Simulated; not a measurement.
# 2H-GdCl2 monolayer in a perpendicular field, part 2 of 3

What dipole does a perpendicular field induce in the 2H-GdCl2 monolayer, and does the gap follow? A positive field points along +c.

Plane-wave DFT, r2SCAN-D4, built-in PAW.

So far. Step 2 (Relaxing the slab): The lattice constant a goes from 3.818 to 3.743 Å.

## Step 3: Single point, field 0

A sawtooth potential applies the field, turning back in the middle of the vacuum. With the dipole correction the typed value is the field outside the slab. The induced dipole is small, so the SCF threshold is tight.

The cell differs from the one that the last finished run ended in (c 38.574 → 21.497 Å).

Contents of input.yaml:

```yaml
crystal:
  lattice:
    - [3.7425301267, 0.0, 0.0]
    - [-1.8712650633, 3.2411261641, 0.0]
    - [0.0, 0.0, 21.4970577349]
  atoms:
    - { symbol: Cl, position: [0.3333333333, 0.6666666667, 0.4186619449], spin: 0.01 }
    - { symbol: Gd, position: [0.0, 0.0, 0.5], spin: 7.3 }
    - { symbol: Cl, position: [0.3333333333, 0.6666666667, 0.5813380551], spin: 0.01 }
magnetization:
  spin_polarized: true
kpoints:
  mp_grid: { grid: [12, 12, 1] }
  band_path:
    path: [[0, 0, 0], [0.5, 0, 0], [0.33333333, 0.33333333, 0], [0, 0, 0]]
    npoints: 16
hamiltonian:
  xc: r2scan
  dispersion: d4
scf:
  occupations: { method: fermi_dirac, width: 0.05 }
  convergence: { dr2_threshold: 1.0e-10 }
efield:
  axis: 3
  dipole_correction: true
  ramp_position: 0.97
  ramp_width: 0.06
  amplitude: 0
output:
  dos: { projected: true, e_range: [-6, 5] }
  bader: true
  write_potential: true
  write_density: true
  volumetric_format: npy
  elf: true
```

Command:

```
$ dft run input.yaml --threads 4 --pin off --max-ram 6144MiB --backend cpu --events-out ev --progress --plain --runs-dir out
```

Numbers of over 12 decimals in the logs are rounded to 6 here.

What it wrote:

```text
Gd: projections on atomic orbitals take those of the free atom [Kr 4d10] 4f7 5s2 5p6 5d1 6s2, of charge +0.00 (hamiltonian.pseudopotentials.projection_atoms); the dataset's partial waves leave at most 2.5e-4 of an orbital's norm unspanned inside its sphere
[...]
Crystal: 3 atoms, lattice volume = 260.760 Å³
Basis set: ecut = 500 eV, 6595 PW (Γ), exchange–correlation on 120×120×640 points (64 copies of the dense FFT grid, shifted against one another)
Bands: 24, of which v1, the nominal top of the filled ones, is band 16 counted from 1 (15 counted from 0)
Symmetry: 6 space group operations
k-points: 19 of 144 (time reversal used)
[...]
Starting moments: Σ|m| = 7.32 μB on 3 of 3 sites
[...]
SCF iter   1: F=—  HF=-11518.657421 eV  |F-HF|=—  |Δ(HF+E_count)|=         —  Δρ=1.53e-2 (↑8.45e-3 ↓1.53e-2)  dr2=9.99e-1  dr2_τ=2.17e-2  dr2_m=2.19e-1  M=7.557 μB ∫|m|=7.606 μB  β_m=1.00  ethr=3.10e-3  p=0.000 e·Å  D=4.85e-14 V/Å  ΔV_dip=-0.00 eV  dr2_dipole=3.84e-9  V_vac-E_F(+/−)=5.11/5.11 eV  ⟨swp⟩=7.8  Hψ=4740  notcnv=0
[...]
efield: sawtooth ramp at fractional position 0.9700 (set: `efield.ramp_position`, or a place that a band, a saddle search or an elastic batch's reference lends), width 0.0600; the density the first Hamiltonian is built on has a dipole p = 0.000 e·Å; the dipole correction subtracts the counter field D = 4.85e-14 V/Å, which shifts the + side's vacuum level by -0.00 eV against the − side's; the planar-averaged density in the ramp window peaks in size at 4.2e-7 e/Å³
[...]
SCF iter   2: F=—  HF=-11519.422943 eV  |F-HF|=—  |Δ(HF+E_count)|=   7.66e-1  Δρ=7.13e-3 (↑4.69e-3 ↓7.13e-3)  dr2=2.79e-1  dr2_τ=3.29e-3  dr2_m=2.14e-2  M=7.735 μB ∫|m|=7.797 μB  β_m=1.00  ethr=3.10e-3  p=-0.000 e·Å  D=-2.98e-7 V/Å  ΔV_dip=0.00 eV  dr2_dipole=2.76e-10  V_vac-E_F(+/−)=4.68/4.68 eV  ⟨swp⟩=3.0  Hψ=2125  notcnv=0  defer=3  κ⁻¹=1.0e0(r=1)
[...]
SCF iter  17: F=-11520.493572 eV  HF=-11520.493572 eV  |F-HF|=5.28e-11  |Δ(HF+E_count)|=  3.58e-10  Δρ=3.72e-8 (↑2.45e-8 ↓3.72e-8)  dr2=3.57e-12  dr2_τ=1.98e-13  dr2_m=9.58e-13  M=8.000 μB ∫|m|=8.067 μB  ethr=1.00e-12  p=-0.000 e·Å  D=-7.79e-10 V/Å  ΔV_dip=0.00 eV  dr2_dipole=4.85e-18  V_vac-E_F(+/−)=4.19/4.19 eV  ⟨swp⟩=3.8  Hψ=3267  notcnv=0
SCF 1 converged in 17 iterations: F = -11520.493572 eV  dr2 = 3.57e-12
[...]
this state was not tested for a lower state beside it, because the mixer in use, unlike msr1, does not test its closes by its own steps (another_mixer; see scf.mixing.algorithm and scf.lower_state_search)
NSCF: frozen V_eff on 49 k-points
efield: sawtooth ramp at fractional position 0.9700 (kept from the solve that this one continues, or follows in the run), width 0.0600; the density the first Hamiltonian is built on has a dipole p = -0.000 e·Å; the dipole correction subtracts the counter field D = -7.79e-10 V/Å, which shifts the + side's vacuum level by +0.00 eV against the − side's; the planar-averaged density in the ramp window peaks in size at 3.6e-7 e/Å³
SCF converged after 17 iterations
Magnetization: 8.0000 μB (20.0000 up, 12.0000 down)
Absolute magnetization: 8.0652 μB (∫|ρ↑−ρ↓|, with the PAW one-centre terms)
[...]
Per-site moments (μB) at R_I (Å): [(0.011158, 1.146587), (7.300036, 1.146587), (0.011158, 1.146587)]
Free energy (F): -11520.493572 eV
[...]
Internal energy: -11520.493563 eV  (E = F + TS)
E sigma→0 (E₀):  -11520.493568 eV
Entropy (-TS):   -0.000009 eV (-0.003 meV/atom)
Fermi energy:    -0.327537 eV
Dipole field:    D = 0.000000 V/Å  (p = 0.000000 e·Å, saw-weighted, corrected)
Work function:   Φ+ = 4.1851 eV   Φ− = 4.1851 eV
Levels:          The Fermi level and band energies are counted from a zero that moves with the ramp; work functions are not
[...]
--- Band table (eV; the first three rows and the last of 38) ---
  k-point 0 ↑: bands = [... 12 lower, -6.7659, -6.7264, -5.4139, -5.4139, -5.2480, -5.0522, -5.0522, -0.7227, ... 4 higher]
  k-point 1 ↑: bands = [... 12 lower, -6.7367, -6.7345, -5.5741, -5.3936, -5.3395, -5.1074, -5.0692, -0.7918, ... 4 higher]
  k-point 2 ↑: bands = [... 12 lower, -6.7542, -6.6679, -5.9511, -5.5734, -5.3443, -5.2535, -5.1295, -0.9998, ... 4 higher]
  k-point 18 ↓: bands = [... 12 lower, 0.3402, 0.3537, 0.3677, 0.3805, 0.4593, 0.5353, 0.5414, 1.6449, ... 4 higher]
--- Bader charges: 3 sites ---
  site symbol  charge [e]  shift [e]    m [muB]
     0     Cl     -0.7498     0.0000     0.1036
     1     Gd      1.4996     0.0001     7.7929
     2     Cl     -0.7498     0.0000     0.1036
  estimated error of the sums over rays = 2.8e-4 e
```

Run time: 29 s. Hardware: 4 threads of Intel Xeon Platinum 8375C at 2.90GHz (Ice Lake), shared host; peak memory 1.3 GiB.

Numbers from this step:

```
dipole along the normal           : 2.62e-9 e·Å
gap along the path                : 0.8956 eV
ionisation energy, upper face     : 4.580 eV
electron affinity, upper face     : 3.685 eV
gap, the smaller of path and mesh : 0.8956 eV
```

Running mean over a fixed 2.6 Å (it still follows the layers) of the planar mean; the ramp of the sawtooth is left out. Electron's electrostatic potential energy less the Fermi level against z:

| z (Å) | electron's electrostatic potential energy less the Fermi level (eV) |
| --- | --- |
| 3 | 4.19 |
| 4 | 4.19 |
| 5 | 4.18 |
| 6 | 4.17 |
| 7 | 3.82 |
| 8 | 0.403 |
| 9 | -3.51 |
| 10 | -8.27 |
| 11 | -8.24 |
| 12 | -6.38 |
| 13 | -1.41 |
| 14 | 2.51 |
| 15 | 4.12 |
| 16 | 4.18 |
| 17 | 4.18 |
| 18 | 4.19 |

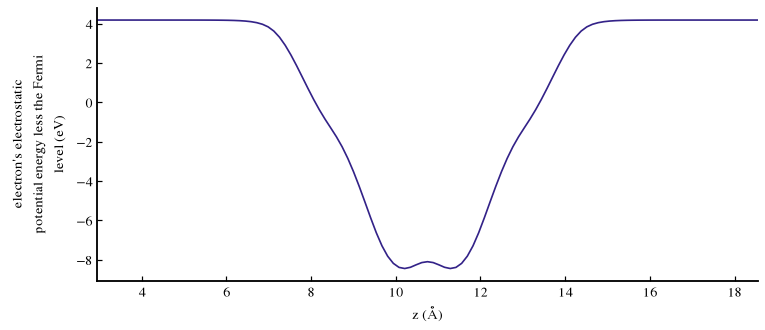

Electron's electrostatic potential energy less the Fermi level against z.

The density of states has structure finer than the step of the table below, so its rows give means over 0.5 eV, whole bins alone (the curve runs from -6 to 2.16 eV). Peaks (eV: height): total -4.98: 24.8, 0.70: 68.1, 0.81: 49.5, 0.86: 56.2; up -5.53: 6.31, -4.98: 9.94, -0.95: 3.65; down -4.98: 14.9, 0.70: 68.1, 0.81: 49.5, 0.86: 56.2.

Density of states against energy, zero at the Fermi level of the run, which the smearing sets inside the gap; means over each step; values in states/eV a cell:

| energy (eV) | total | up | down |
| --- | --- | --- | --- |
| -5.5 | 4.95 | 2.42 | 2.52 |
| -5.0 | 8.20 | 3.95 | 4.25 |
| -4.5 | 0.0848 | 0.0848 | 0 |
| -4.0 | 0 | 0 | 0 |
| -3.5 | 0 | 0 | 0 |
| -3.0 | 0 | 0 | 0 |
| -2.5 | 0 | 0 | 0 |
| -2.0 | 0 | 0 | 0 |
| -1.5 | 0 | 0 | 0 |
| -1.0 | 1.55 | 1.55 | 0 |
| -0.5 | 0.470 | 0.470 | 0 |
| 0.0 | 0 | 0 | 0 |
| 0.5 | 7.80 | 0 | 7.80 |
| 1.0 | 9.24 | 0 | 9.24 |
| 1.5 | 2.10 | 0.699 | 1.40 |

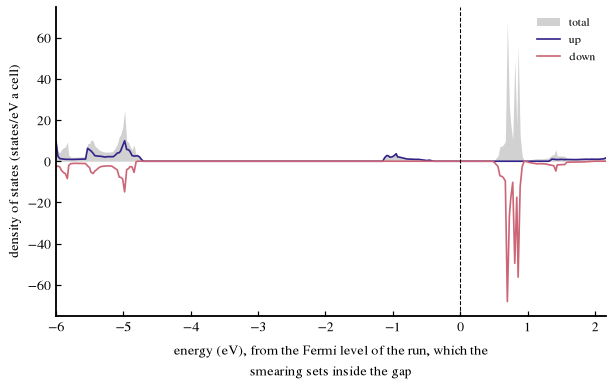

Density of states, plotted against energy. Down spins are drawn negative.

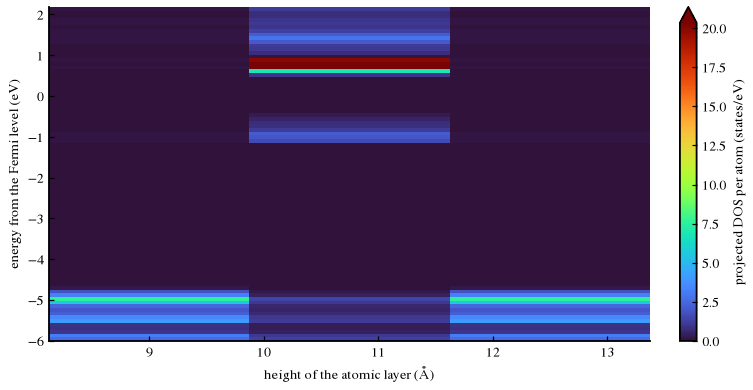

Projected DOS per atom over height of the atomic layer and energy from the Fermi level. Layers: Cl Gd Cl from below.

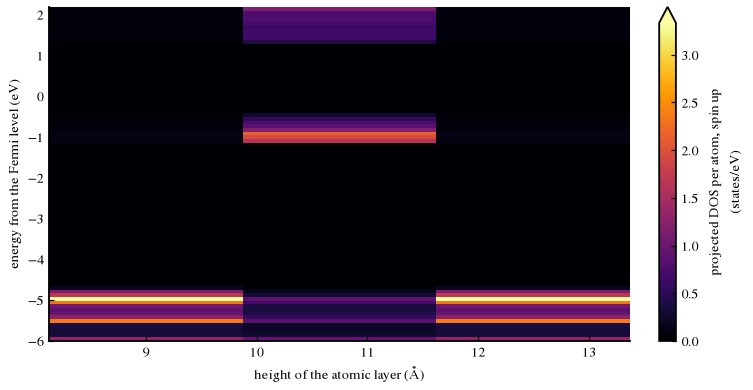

Projected DOS per atom, spin up over height of the atomic layer and energy from the Fermi level. Layers: Cl Gd Cl from below.

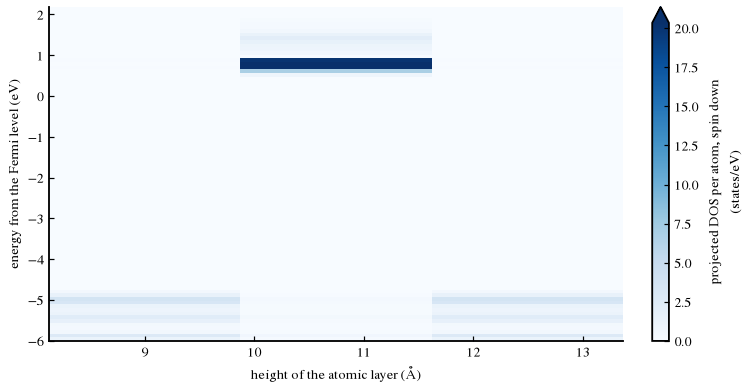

Projected DOS per atom, spin down over height of the atomic layer and energy from the Fermi level. Layers: Cl Gd Cl from below.

Deep bands are left out, so band numbers here count from the lowest band kept and differ from the log's. Electronic bands along the path, in eV, zero at the Fermi level of the run, which the smearing sets inside the gap; # counts the bands kept:

| point | up #14 | up #15 | up #16 | up #17 | down #7 | down #8 | down #9 | down #10 |
| --- | --- | --- | --- | --- | --- | --- | --- | --- |
| Γ | -0.40 | 1.33 | 1.33 | 1.64 | 0.50 | 0.81 | 0.81 | 0.83 |
| M | -1.14 | 2.69 | 3.11 | 3.68 | 0.68 | 0.70 | 0.71 | 0.74 |
| K | -0.49 | 2.14 | 3.12 | 3.34 | 0.67 | 0.68 | 0.70 | 0.71 |
| Γ | -0.40 | 1.33 | 1.33 | 1.64 | 0.50 | 0.81 | 0.81 | 0.83 |

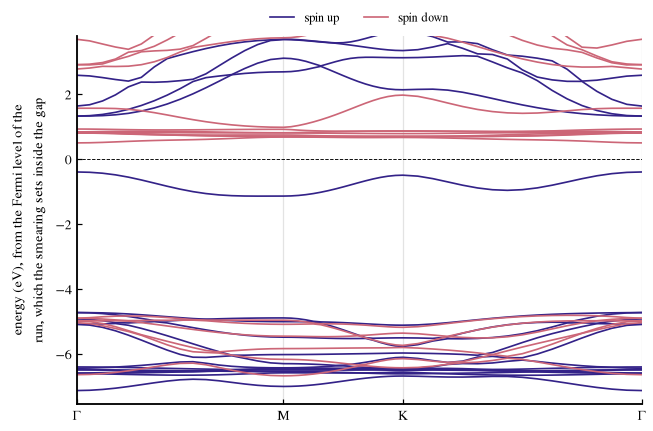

Electronic bands along the path; the two colours are the two spins.

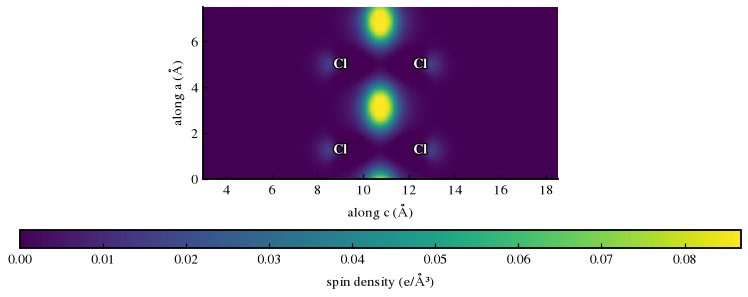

Spin density in the ca plane at fractional y = 0.667, with atoms of Cl within 0.2 Å of it. The far vacuum is left out of the map.

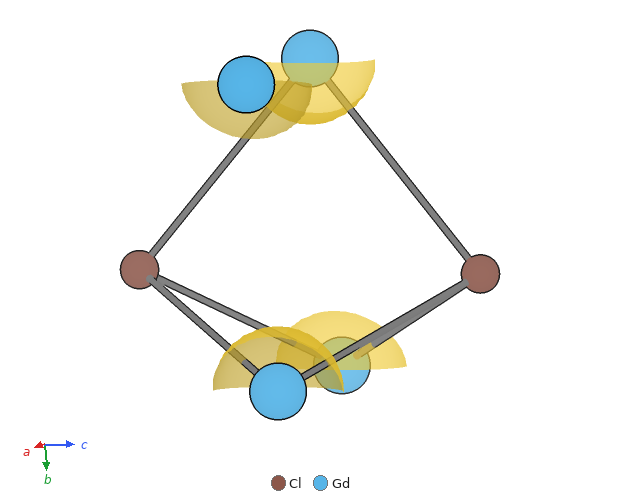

Surface of spin density = 1.5 e/Å³, which holds about 70 % of the integral of its size. Bonds to atoms that aren't drawn are left out.

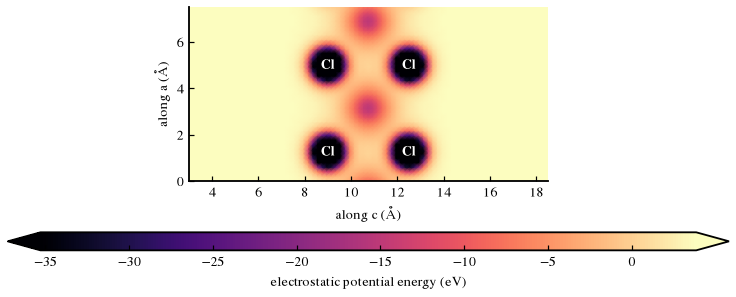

Electrostatic potential energy in the ca plane at fractional y = 0.667, with atoms of Cl within 0.2 Å of it. With pseudopotentials it is smooth inside the atoms' cores, unlike the true potential. The far vacuum is left out of the map.

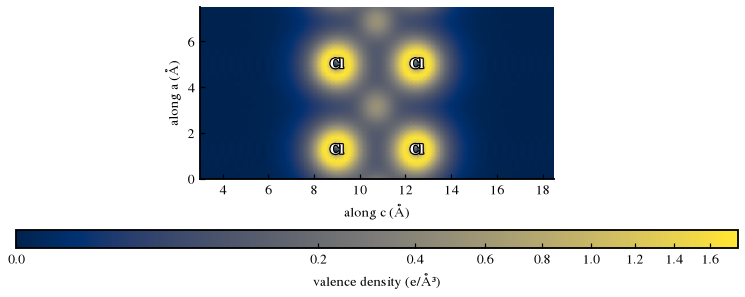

Valence density in the ca plane at fractional y = 0.667, with atoms of Cl within 0.2 Å of it. It is the smooth field of the valence electrons, not physical close to the nuclei. The colour scale is stretched toward low values. The far vacuum is left out of the map.

The gap is 0.90 eV, with the valence edge 4.58 eV and the conduction edge 3.68 eV under the upper vacuum level. Spin-orbit coupling, left out in this run, matters for the bands of elements this heavy.

## Step 4: Atoms held, field 0.1 V/Å

input.yaml, as its differences from that of step 3:

```diff
@@ -25,8 +25,6 @@
   dipole_correction: true
-  ramp_position: 0.97
-  ramp_width: 0.06
-  amplitude: 0
+  ramp_position: 0.9405
+  ramp_width: 0.1191
+  amplitude: 0.1
 output:
-  dos: { projected: true, e_range: [-6, 5] }
-  bader: true
   write_potential: true
@@ -34,2 +32 @@
   volumetric_format: npy
-  elf: true
```

What it wrote:

```text
[...]
Crystal: 3 atoms, lattice volume = 260.760 Å³
Basis set: ecut = 500 eV, 6595 PW (Γ), exchange–correlation on 120×120×640 points (64 copies of the dense FFT grid, shifted against one another)
Bands: 24, of which v1, the nominal top of the filled ones, is band 16 counted from 1 (15 counted from 0)
Symmetry: 6 space group operations
[...]
k-point 1 ↑: bands = [... 12 lower, -6.7371, -6.7348, -5.5766, -5.3967, -5.3384, -5.1050, -5.0685, -0.7921, ... 4 higher]
  k-point 2 ↑: bands = [... 12 lower, -6.7545, -6.6684, -5.9531, -5.5720, -5.3528, -5.2458, -5.1293, -1.0001, ... 4 higher]
  k-point 18 ↓: bands = [... 12 lower, 0.3398, 0.3533, 0.3674, 0.3801, 0.4589, 0.5349, 0.5410, 1.6445, ... 4 higher]
[key lines of the parts left out:]
SCF converged after 18 iterations
Magnetization: 8.0000 μB (20.0000 up, 12.0000 down)
Free energy (F): -11520.495072 eV
Fermi energy:    -0.327918 eV
Dipole field:    D = 0.020811 V/Å  (p = 0.029990 e·Å, saw-weighted, corrected)
```

It took 26 s on 4 threads; peak memory 1.3 GiB.

The dipole is 0.0300 e·Å, and the gap 0.896 eV.

## Step 5: Single point, field -0.1 V/Å

input.yaml, as its differences from that of step 4:

```diff
@@ -27,3 +27,3 @@
   ramp_width: 0.1191
-  amplitude: 0.1
+  amplitude: -0.1
 output:
```

What it wrote:

```text
[...]
Crystal: 3 atoms, lattice volume = 260.760 Å³
Basis set: ecut = 500 eV, 6595 PW (Γ), exchange–correlation on 120×120×640 points (64 copies of the dense FFT grid, shifted against one another)
Bands: 24, of which v1, the nominal top of the filled ones, is band 16 counted from 1 (15 counted from 0)
Symmetry: 6 space group operations
[...]
k-point 1 ↑: bands = [... 12 lower, -6.7369, -6.7347, -5.5765, -5.3966, -5.3382, -5.1049, -5.0683, -0.7920, ... 4 higher]
  k-point 2 ↑: bands = [... 12 lower, -6.7544, -6.6682, -5.9529, -5.5719, -5.3526, -5.2456, -5.1291, -1.0000, ... 4 higher]
  k-point 18 ↓: bands = [... 12 lower, 0.3400, 0.3535, 0.3676, 0.3803, 0.4591, 0.5351, 0.5412, 1.6447, ... 4 higher]
[key lines of the parts left out:]
SCF converged after 18 iterations
Magnetization: 8.0000 μB (20.0000 up, 12.0000 down)
Free energy (F): -11520.495072 eV
Fermi energy:    -0.327748 eV
Dipole field:    D = -0.020811 V/Å  (p = -0.029990 e·Å, saw-weighted, corrected)
```

Elapsed: 26 s, on 4 threads; peak memory 1.3 GiB; 95 s of CPU time.

The dipole is -0.0300 e·Å, and the gap 0.896 eV.

## Step 6: Single point, field 0.2 V/Å

input.yaml, as its differences from that of step 5:

```diff
@@ -27,3 +27,3 @@
   ramp_width: 0.1191
-  amplitude: -0.1
+  amplitude: 0.2
 output:
```

What it wrote:

```text
[...]
Crystal: 3 atoms, lattice volume = 260.760 Å³
Basis set: ecut = 500 eV, 6595 PW (Γ), exchange–correlation on 120×120×640 points (64 copies of the dense FFT grid, shifted against one another)
Bands: 24, of which v1, the nominal top of the filled ones, is band 16 counted from 1 (15 counted from 0)
Symmetry: 6 space group operations
[...]
k-point 1 ↑: bands = [... 12 lower, -6.7380, -6.7357, -5.5838, -5.4055, -5.3351, -5.0981, -5.0661, -0.7931, ... 4 higher]
  k-point 2 ↑: bands = [... 12 lower, -6.7554, -6.6696, -5.9588, -5.5680, -5.3727, -5.2276, -5.1285, -1.0010, ... 4 higher]
  k-point 18 ↓: bands = [... 12 lower, 0.3389, 0.3522, 0.3668, 0.3792, 0.4580, 0.5341, 0.5401, 1.6435, ... 4 higher]
[key lines of the parts left out:]
SCF converged after 18 iterations
Magnetization: 8.0000 μB (20.0000 up, 12.0000 down)
Free energy (F): -11520.499571 eV
Fermi energy:    -0.328898 eV
Dipole field:    D = 0.041628 V/Å  (p = 0.059988 e·Å, saw-weighted, corrected)
```

Run time: 25 s. Hardware: 4 threads; peak memory 1.3 GiB.

The dipole is 0.0600 e·Å, and the gap 0.896 eV.

## Step 7: Single point, field -0.2 V/Å

input.yaml, as its differences from that of step 6:

```diff
@@ -27,3 +27,3 @@
   ramp_width: 0.1191
-  amplitude: 0.2
+  amplitude: -0.2
 output:
```

What it wrote:

```text
[...]
Crystal: 3 atoms, lattice volume = 260.760 Å³
Basis set: ecut = 500 eV, 6595 PW (Γ), exchange–correlation on 120×120×640 points (64 copies of the dense FFT grid, shifted against one another)
Bands: 24, of which v1, the nominal top of the filled ones, is band 16 counted from 1 (15 counted from 0)
Symmetry: 6 space group operations
[...]
k-point 1 ↑: bands = [... 12 lower, -6.7377, -6.7353, -5.5834, -5.4052, -5.3348, -5.0977, -5.0658, -0.7928, ... 4 higher]
  k-point 2 ↑: bands = [... 12 lower, -6.7551, -6.6692, -5.9584, -5.5677, -5.3724, -5.2273, -5.1282, -1.0007, ... 4 higher]
  k-point 18 ↓: bands = [... 12 lower, 0.3392, 0.3525, 0.3671, 0.3796, 0.4584, 0.5344, 0.5405, 1.6438, ... 4 higher]
[key lines of the parts left out:]
SCF converged after 18 iterations
Magnetization: 8.0000 μB (20.0000 up, 12.0000 down)
Free energy (F): -11520.499571 eV
Fermi energy:    -0.328558 eV
Dipole field:    D = -0.041628 V/Å  (p = -0.059988 e·Å, saw-weighted, corrected)
```

Elapsed: 26 s, on 4 threads; peak memory 1.3 GiB; 1.7 min of CPU time.

The dipole is -0.0600 e·Å, and the gap 0.896 eV.

[end of part 2 of 3]

[Logs are printed without paths, hosts, clocks, repeated set-up lines and the standing remarks that a program may print on its own settings, such as how far it seeks lower states.]

[Hosts, paths, dates, database ids (printed as entryN), source tags and the programs' standing remarks are cut or masked in the printed files.]

[Maps of the electrostatic potential energy from the program leave out the sawtooth potential of an applied field or a dipole correction, so their vacuum need not be flat; planar profiles and work functions include it.]
